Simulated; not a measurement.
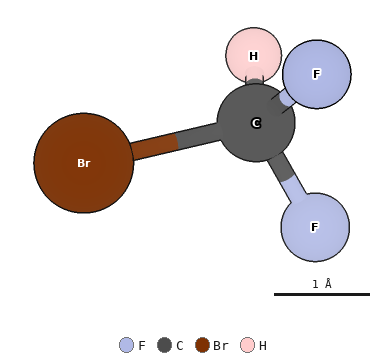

Fig. 1: The input geometry (ball-and-stick view, seen at a tilt).

Geometry relaxation, with input and output: CHBrF$_{2}$ (charge +1)

The run: geometry relaxation of CHBrF$_{2}$, charge +1, multiplicity 2. Method and program: HF/6-31G*, UHF.

The geometry was optimised with HF/6-31G*.

### Log
```
The last accepted step is kept in runs//last_step.txt (removed where the run ends without a failure and the disk answers)
Functional definition: HF
  name "HF"
  exchange = exact_x
  correlation = 0
819 factors; integrals over basis functions are off by at most 2.3e-4 eV
mean field evaluation 1: about -76432.7526 eV, gradient 3.5e1 eV
mean field evaluation 2: about -76432.8029 eV, gradient 3.5e1 eV
mean field evaluation 4: about -76437.4606 eV, gradient 2.4e0 eV
mean field evaluation 8: about -76437.5506 eV, gradient 3.1e-1 eV
mean field evaluation 16: about -76437.5575 eV, gradient 9.3e-6 eV
mean field evaluation 32: about -76437.5481 eV, gradient 2.1e-2 eV
mean field evaluation 64: about -76437.5368 eV, gradient 1.3e-1 eV
mean field evaluation 96: about -76437.5569 eV, gradient 1.1e-2 eV
mean field -76437.55746539 eV, -2809.0284256156 hartree, gradient 5.6e-6 eV, S^2 0.758573; 4 other end points of the search recorded, 0 dependent functions left out
the calculation of the forces begins
reference -76437.55746539 eV, -2809.0284256156 hartree; 30, 29 occupied and 52, 53 virtual orbitals, 819 factors
relax step   1: F+E_penalty+E_count = -76437.55746539 eV  Δ(F+E_penalty+E_count) = +0.000e0 eV  max|allowed force component| = 3.773e0 eV/Å  Δτ_max = 0.0000 Å  (225 SCF iters, accepted)
these checks for a lower state are left out or cut short: starts, cluster_reference, orbital_swaps, neighbouring_geometries, increment
819 factors; integrals over basis functions are off by at most 2.4e-4 eV
mean field evaluation 128: about -76437.7612 eV, gradient 2.4e-1 eV
mean field evaluation 160: about -76437.7790 eV, gradient 2.1e-5 eV
mean field -76437.77903415 eV, -2809.0365681175 hartree, gradient 8.5e-7 eV, S^2 0.759040; 1 other end points of the search recorded, 0 dependent functions left out
[... from here on the field's lines of each further geometry are left out, up to the last ...]
relax step   2: F+E_penalty+E_count = -76437.77903415 eV  Δ(F+E_penalty+E_count) = -2.216e-1 eV  max|allowed force component| = 2.325e0 eV/Å  Δτ_max = 0.0561 Å  (153 SCF iters, accepted)
relax step   3: F+E_penalty+E_count = -76437.89234946 eV  Δ(F+E_penalty+E_count) = -1.133e-1 eV  max|allowed force component| = 1.345e0 eV/Å  Δτ_max = 0.0482 Å  (55 SCF iters, accepted)
relax step   4: F+E_penalty+E_count = -76438.02275323 eV  Δ(F+E_penalty+E_count) = -1.304e-1 eV  max|allowed force component| = 7.515e-1 eV/Å  Δτ_max = 0.0778 Å  (55 SCF iters, accepted)
relax step   5: F+E_penalty+E_count = -76438.17227704 eV  Δ(F+E_penalty+E_count) = -1.495e-1 eV  max|allowed force component| = 5.717e-1 eV/Å  Δτ_max = 0.1600 Å  (57 SCF iters, accepted)
relax step   6: F+E_penalty+E_count = -76438.19837388 eV  Δ(F+E_penalty+E_count) = -2.610e-2 eV  max|allowed force component| = 3.545e0 eV/Å  Δτ_max = 0.1960 Å  (55 SCF iters, accepted)
relax step   7: F+E_penalty+E_count = -76438.27643278 eV  Δ(F+E_penalty+E_count) = -7.806e-2 eV  max|allowed force component| = 8.708e-1 eV/Å  Δτ_max = 0.0587 Å  (54 SCF iters, accepted)
relax step   8: F+E_penalty+E_count = -76438.31699622 eV  Δ(F+E_penalty+E_count) = -4.056e-2 eV  max|allowed force component| = 3.771e-1 eV/Å  Δτ_max = 0.1071 Å  (55 SCF iters, accepted)
relax step   9: F+E_penalty+E_count = -76438.32276316 eV  Δ(F+E_penalty+E_count) = -5.767e-3 eV  max|allowed force component| = 1.731e-1 eV/Å  Δτ_max = 0.0361 Å  (53 SCF iters, accepted)
relax step  10: F+E_penalty+E_count = -76438.32423458 eV  Δ(F+E_penalty+E_count) = -1.471e-3 eV  max|allowed force component| = 5.437e-2 eV/Å  Δτ_max = 0.0324 Å  (49 SCF iters, accepted)
relax step  11: F+E_penalty+E_count = -76438.32440206 eV  Δ(F+E_penalty+E_count) = -1.675e-4 eV  max|allowed force component| = 2.597e-2 eV/Å  Δτ_max = 0.0079 Å  (47 SCF iters, accepted)
relax step  12: F+E_penalty+E_count = -76438.32442563 eV  Δ(F+E_penalty+E_count) = -2.357e-5 eV  max|allowed force component| = 2.412e-2 eV/Å  Δτ_max = 0.0026 Å  (46 SCF iters, accepted)
relax step  13: F+E_penalty+E_count = -76438.32442786 eV  Δ(F+E_penalty+E_count) = -2.233e-6 eV  max|allowed force component| = 1.142e-2 eV/Å  Δτ_max = 0.0015 Å  (43 SCF iters, accepted)
relax step  14: F+E_penalty+E_count = -76438.32442721 eV  Δ(F+E_penalty+E_count) = +6.524e-7 eV  max|allowed force component| = 9.835e-3 eV/Å  Δτ_max = 0.0016 Å  (43 SCF iters, rejected (line search))
the calculation of the forces begins
reference -76438.32442952 eV, -2809.0566110275 hartree; 30, 29 occupied and 52, 53 virtual orbitals, 819 factors
relax step  15: F+E_penalty+E_count = -76438.32442952 eV  Δ(F+E_penalty+E_count) = -1.653e-6 eV  max|allowed force component| = 5.576e-3 eV/Å  Δτ_max = 0.0008 Å  (43 SCF iters, accepted)
819 factors; integrals over basis functions are off by at most 3.7e-4 eV
mean field evaluation 320: about -76438.3081 eV, gradient 1.0e-1 eV
mean field evaluation 352: about -76438.3167 eV, gradient 1.7e-2 eV
mean field evaluation 384: about -76437.9581 eV, gradient 4.3e0 eV
mean field evaluation 416: about -76438.3012 eV, gradient 2.0e-1 eV
```

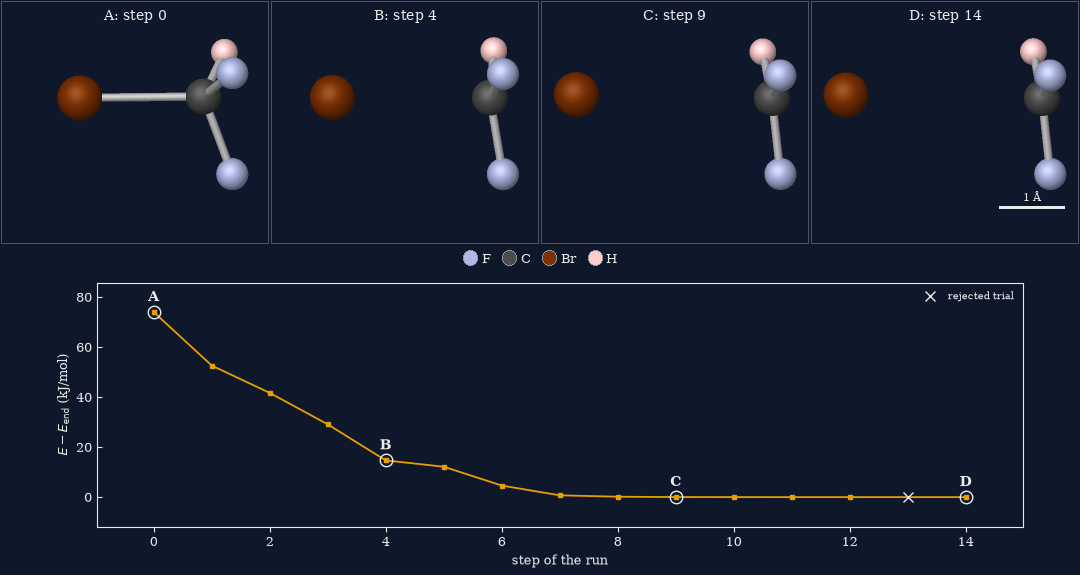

Fig. 2: Frames of the relaxation (ball-and-stick view, seen at a tilt) above the curves, on which the letters mark them (the first geometry is step 0 here and step 1 in the log).

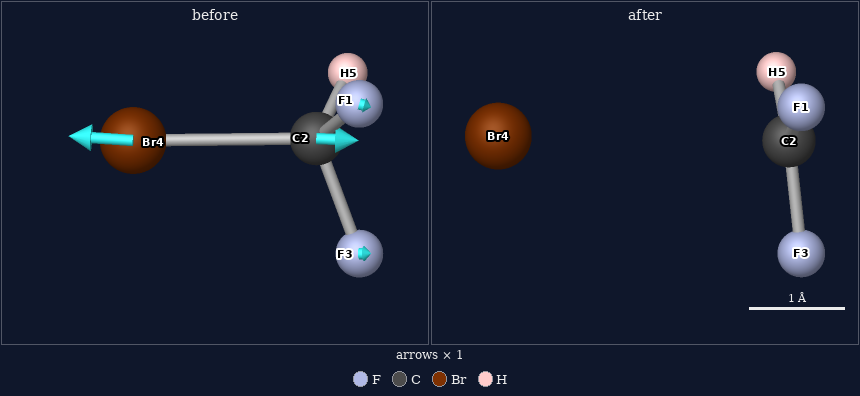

Fig. 3: Before (left) and after (right) the relaxation, at one scale (ball-and-stick view, seen at a tilt). The teal arrows give the displacements, at true length. Br4 moves most after the best rigid fit: 0.69 Å. Largest moves by element: Br 0.69 Å, C 0.45 Å, F 0.13 Å, H 0.02 Å. Among the contacts that change: C2–Br4 1.930 → 3.061 Å, C2–F3 1.320 → 1.221 Å. Bonds break: C2–Br4 (1.93 → 3.06 Å). Among the angles that change: F1–C2–H5 110.3° → 121.1°, F1–C2–F3 108.5° → 117.6°. After 14 geometry steps the energy has fallen by 74.0 kJ/mol. The largest force component goes from 3.8 to 0.0056 eV/Å. The line search rejected the trial step at point 13 (counted from 0) and went back. (Atoms are counted from 1 in the order of the input.)

```
mean field -76438.32442952 eV, -2809.0566110275 hartree, gradient 3.4e-6 eV, S^2 0.756431; 5 other end points of the search recorded, 0 dependent functions left out
the calculation of the forces begins
reference -76438.32442952 eV, -2809.0566110275 hartree; 30, 29 occupied and 52, 53 virtual orbitals, 819 factors
Total energy: -76438.32442952 eV, -2809.0566110275 hartree
Atom 0 at     0.298004    -0.663917     1.197471 Å, force     0.000327     0.001612    -0.000592 eV/Å
Atom 1 at     0.560164    -0.095270     0.148808 Å, force    -0.001529    -0.005576    -0.000043 eV/Å
Atom 2 at     0.813543    -0.789521    -0.823610 Å, force     0.000052     0.001678     0.000484 eV/Å
Atom 3 at    -2.323719     0.572867    -0.628340 Å, force     0.000623    -0.000184     0.000170 eV/Å
Atom 4 at     0.652008     0.975830     0.105670 Å, force     0.000526     0.002471    -0.000019 eV/Å
Dipole moment:     1.395682     0.054407     0.352631 e Å
```

### Trajectory as extended XYZ (Å, eV, eV/Å), 15 frames, from step=1 to step=15
```
5
Properties=species:S:1:pos:R:3:forces:R:3 step=1 energy=-76437.55747
F     0.1734   -0.6162    1.1896   -0.7230   0.6577  -1.0362
C     0.1434    0.0222    0.0352    3.7727  -2.1075   1.0933
F     0.7017   -0.7449   -0.8818   -1.1100   0.7519   0.4810
Br   -1.6883    0.3849   -0.4546   -1.4963   0.1907  -0.3935
H     0.6698    0.9540    0.1116   -0.4434   0.5072  -0.1446
5
Properties=species:S:1:pos:R:3:forces:R:3 step=2 energy=-76437.77903
F     0.1468   -0.6204    1.1876   -0.2401   0.6535  -0.8602
C     0.1974    0.0163    0.0493    2.3251  -1.3218   0.6752
F     0.6774   -0.7497   -0.8922   -0.6020   0.7417   0.5587
Br   -1.6940    0.3719   -0.4552   -1.4169   0.1022  -0.3678
H     0.6724    0.9819    0.1105   -0.0660  -0.1756  -0.0059
5
Properties=species:S:1:pos:R:3:forces:R:3 step=3 energy=-76437.89235
F     0.1310   -0.6098    1.1808    0.0331   0.4515  -0.5583
C     0.2287    0.0224    0.0570    1.2752  -1.3447   0.4089
F     0.6605   -0.7388   -0.8951   -0.2240   0.5141   0.4496
Br   -1.7349    0.3481   -0.4642   -0.8642   0.2875  -0.2383
H     0.7147    0.9781    0.1215   -0.2201   0.0916  -0.0618
5
Properties=species:S:1:pos:R:3:forces:R:3 step=4 energy=-76438.02275
F     0.1467   -0.6091    1.1787    0.0148   0.0624  -0.2206
C     0.2771   -0.0022    0.0708    0.7515  -0.4953   0.2225
F     0.6733   -0.7374   -0.8858   -0.0904   0.0881   0.1919
Br   -1.8067    0.3707   -0.4839   -0.4559   0.2003  -0.1287
H     0.7097    0.9780    0.1202   -0.2201   0.1445  -0.0651
5
Properties=species:S:1:pos:R:3:forces:R:3 step=5 energy=-76438.17228
F     0.1864   -0.6277    1.1850    0.0713  -0.1227  -0.2618
C     0.3837   -0.0516    0.1011    0.5679   0.5717   0.1093
F     0.7106   -0.7554   -0.8702   -0.0660  -0.0892   0.2763
Br   -1.9459    0.4389   -0.5236   -0.4278   0.0960  -0.1151
H     0.6652    0.9957    0.1078   -0.1455  -0.4558  -0.0088
5
Properties=species:S:1:pos:R:3:forces:R:3 step=6 energy=-76438.19837
F     0.2199   -0.6291    1.1820    0.0593  -1.2315   1.1185
C     0.5264   -0.1041    0.1407   -0.4182   3.5450  -0.3270
F     0.7386   -0.7555   -0.8515    0.5494  -1.3509  -0.8027
Br   -2.1265    0.4968   -0.5733   -0.4501   0.1282  -0.1228
H     0.6416    0.9919    0.1020    0.2597  -1.0909   0.1340
5
Properties=species:S:1:pos:R:3:forces:R:3 step=7 energy=-76438.27643
F     0.2580   -0.6416    1.1994   -0.1851  -0.2996  -0.2604
C     0.4722   -0.0874    0.1259    0.8708   0.8521   0.1692
F     0.7800   -0.7687   -0.8469   -0.2957  -0.2727   0.1733
Br   -2.1600    0.5179   -0.5832   -0.1112  -0.0031  -0.0282
H     0.6498    0.9798    0.1049   -0.2787  -0.2766  -0.0539
5
Properties=species:S:1:pos:R:3:forces:R:3 step=8 energy=-76438.31700
F     0.2949   -0.6681    1.1902   -0.0519   0.1271   0.1960
C     0.5360   -0.0880    0.1422    0.0201  -0.3771   0.0286
F     0.8072   -0.7929   -0.8183    0.0518   0.1019  -0.2103
Br   -2.2503    0.5694   -0.6094   -0.0832   0.0006  -0.0213
H     0.6122    0.9796    0.0953    0.0632   0.1475   0.0070
5
Properties=species:S:1:pos:R:3:forces:R:3 step=9 energy=-76438.32276
F     0.2978   -0.6657    1.1956   -0.0075   0.0460   0.0524
C     0.5484   -0.0931    0.1457   -0.0134  -0.1731   0.0073
F     0.8124   -0.7911   -0.8219    0.0198   0.0394  -0.0545
Br   -2.2850    0.5735   -0.6185   -0.0423  -0.0010  -0.0107
H     0.6263    0.9763    0.0991    0.0433   0.0887   0.0055
5
Properties=species:S:1:pos:R:3:forces:R:3 step=10 energy=-76438.32423
F     0.3005   -0.6639    1.1982   -0.0074  -0.0384   0.0368
C     0.5582   -0.0965    0.1484   -0.0108   0.0289  -0.0046
F     0.8161   -0.7895   -0.8230    0.0100  -0.0426  -0.0312
Br   -2.3162    0.5761   -0.6266   -0.0098  -0.0023  -0.0023
H     0.6414    0.9738    0.1031    0.0180   0.0544   0.0012
5
Properties=species:S:1:pos:R:3:forces:R:3 step=11 energy=-76438.32440
F     0.2984   -0.6640    1.1981    0.0078   0.0013  -0.0257
C     0.5594   -0.0958    0.1486   -0.0037   0.0133  -0.0018
F     0.8142   -0.7897   -0.8240   -0.0053   0.0045   0.0260
Br   -2.3207    0.5735   -0.6276   -0.0028  -0.0008  -0.0007
H     0.6488    0.9759    0.1049    0.0039  -0.0183   0.0021
5
Properties=species:S:1:pos:R:3:forces:R:3 step=12 energy=-76438.32443
F     0.2982   -0.6640    1.1974   -0.0029  -0.0041   0.0089
C     0.5599   -0.0955    0.1487    0.0024   0.0241  -0.0009
F     0.8136   -0.7896   -0.8235    0.0016  -0.0051  -0.0086
Br   -2.3230    0.5730   -0.6282   -0.0004  -0.0004  -0.0001
H     0.6513    0.9761    0.1055   -0.0007  -0.0146   0.0007
5
Properties=species:S:1:pos:R:3:forces:R:3 step=13 energy=-76438.32443
F     0.2983   -0.6640    1.1975    0.0006   0.0033  -0.0013
C     0.5604   -0.0953    0.1489   -0.0027  -0.0114   0.0000
F     0.8138   -0.7896   -0.8235    0.0000   0.0035   0.0010
Br   -2.3244    0.5732   -0.6285    0.0012  -0.0004   0.0003
H     0.6519    0.9758    0.1056    0.0010   0.0050  -0.0001
5
Properties=species:S:1:pos:R:3:forces:R:3 step=14 energy=-76438.32443 accepted=F
F     0.2980   -0.6638    1.1975   -0.0030   0.0009  -0.0033
C     0.5595   -0.0952    0.1486    0.0098  -0.0033   0.0027
F     0.8135   -0.7895   -0.8237   -0.0042   0.0012   0.0014
Br   -2.3230    0.5727   -0.6281    0.0006  -0.0004   0.0002
H     0.6520    0.9758    0.1057   -0.0033   0.0016  -0.0009
5
Properties=species:S:1:pos:R:3:forces:R:3 step=15 energy=-76438.32443
F     0.2980   -0.6639    1.1975    0.0003   0.0016  -0.0006
C     0.5602   -0.0953    0.1488   -0.0015  -0.0056   0.0000
F     0.8135   -0.7895   -0.8236    0.0001   0.0017   0.0005
Br   -2.3237    0.5729   -0.6283    0.0006  -0.0002   0.0002
H     0.6520    0.9758    0.1057    0.0005   0.0025   0.0000
```

The run was set up as follows.

### The input
```yaml
basis:
  gaussian: {orbitals: "6-31G*"}
crystal:
  periodic: [false, false, false]
  atoms:
    - {symbol: F, position_ang: [0.173367, -0.616173, 1.189605]}
    - {symbol: C, position_ang: [0.143410, 0.022217, 0.035200]}
    - {symbol: F, position_ang: [0.701742, -0.744904, -0.881795]}
    - {symbol: Br, position_ang: [-1.688348, 0.384885, -0.454586]}
    - {symbol: H, position_ang: [0.669828, 0.953964, 0.111575]}
total_charge: 1
magnetization: {spin_polarized: true, initial_magnetization: 1}
hamiltonian: {xc: hf}
relax: {}
```

Launch command:
```bash
dft run in.yaml --threads 1 --pin off --max-ram 3480MiB --events-out events.jsonl --progress --plain --runs-dir runs
```

### Summary

- outcome: converged
- total energy: −2809.056611 hartree
- basis functions: 82
- largest force: 0.006 eV/Å
- ⟨S²⟩: 0.756
- SCF solution under orbital rotations: stable
- hardware: 1 thread of Arm Neoverse V1, 24 GiB of memory available, shared host
- wall time: 57 s
- peak memory: 0.23 GiB
